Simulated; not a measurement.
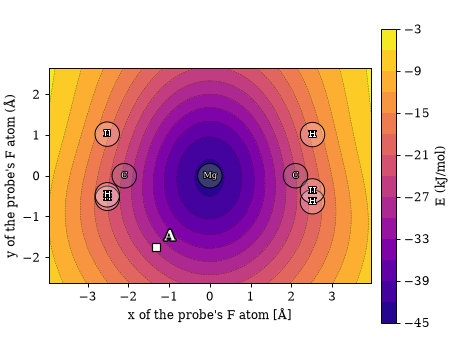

C₂H₆Mg (SMILES [CH3][Mg][CH3]) with the probe F-. The probe is moved over a plane parallel to the molecule's main plane, 3.96 Å above it. The first coordinate is: x of the probe's F atom; the second: y of the probe's F atom. Nothing is relaxed (molecule and probe rigid). The grid has 19 × 13 points. All energies are given in kJ/mol relative to molecule and probe far apart, each relaxed in its own basis (no counterpoise correction). Computed with RKS B3LYP-D4/def2-SVPD.

Drawn: filled contours, labelled circles for the molecule's atoms, projected on the plane, the point A. Between grid points the surface is interpolated.

Is A at rest? If not, where is it pushed?

Answer. A, at x of the probe's F atom = −1.32 Å, y of the probe's F atom = −1.76 Å, is not a stationary point. The computed force is 0.1 eV/Å in the plane, pointing up and right in the picture (components 0.07 and 0.07 eV/Å).

Cost: the run behind this (10 atoms in its input) took 25 min of wall time on one thread of Arm Neoverse V2. Launch command: `dft run input.yaml --threads 1 --pin off --max-ram 2560MiB --backend cpu --events-out ev --progress --plain --runs-dir out`. The host was shared with other jobs. The program was a development build.
